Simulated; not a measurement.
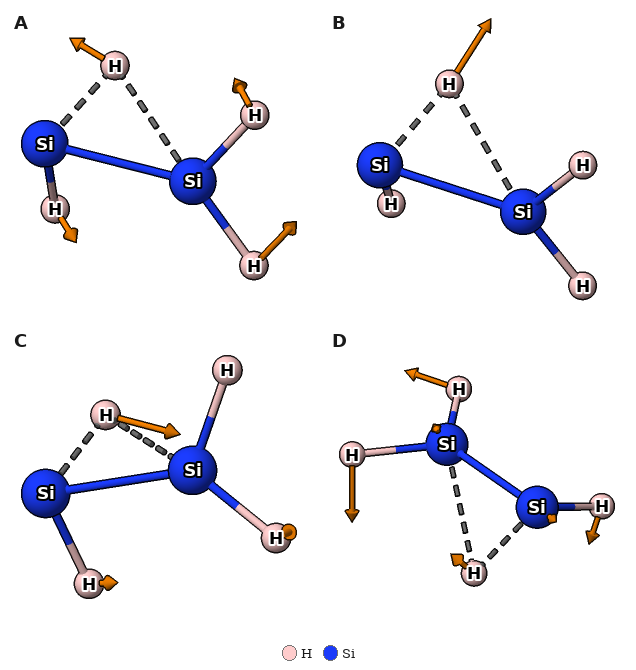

4 normal modes of one molecule or complex, as arrows. Broken sticks mark bonds that form or break. Harmonic vibrations computed with RKS PBE0-D4/def2-TZVP at a stationary point of the same level. It is a saddle point of order 1.

> Match the panels to the wavenumbers 563i cm⁻¹, 500 cm⁻¹, 658 cm⁻¹, 1910 cm⁻¹.

A: 658 cm⁻¹
B: 1910 cm⁻¹
C: 563i cm⁻¹
D: 500 cm⁻¹

Timing: the PBE0-D4/def2-TZVP vibrational analysis behind this (6 atoms in its input) took 26 s of wall time on 2 threads of Arm Neoverse V2. The host was shared with other jobs. The program was a development build.
